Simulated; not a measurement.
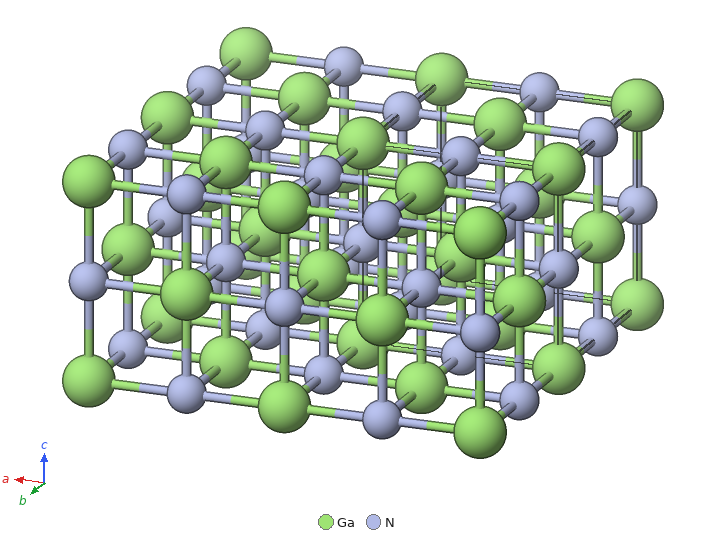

A ball-and-stick rendering, viewed from a general direction. Shown are 2×2×1 repeats of the conventional unit cell, one of them outlined in solid lines.

GaN, space group Fm-3m (No. 225), a = 4.22 Å, b = 4.22 Å, c = 4.22 Å, α = 90.00°, β = 90.00°, γ = 90.00°.

All computed values are from DFT, PBEsol, plane waves, PAW. Settings: an energy cutoff of 420 eV, k-points about 0.32 Å⁻¹ apart, no spin polarisation.

Does it come out as a metal, or with a gap?

A semiconductor at this level, with a gap of 0.57 eV, indirect; the smallest direct gap is 2.80 eV.

What value of the electronic dielectric constant results?

ε∞ averages 8.2.

Origin of the cell: a structure type filled with these elements by a generator (whether the compound takes this form wasn't checked). Earlier steps of the study may have refined or changed the cell and positions. A calculation with the program used it as input.

Cost: the PBEsol phonon run behind this took 34 s on 2 threads (processor not recorded). The program was a development build.
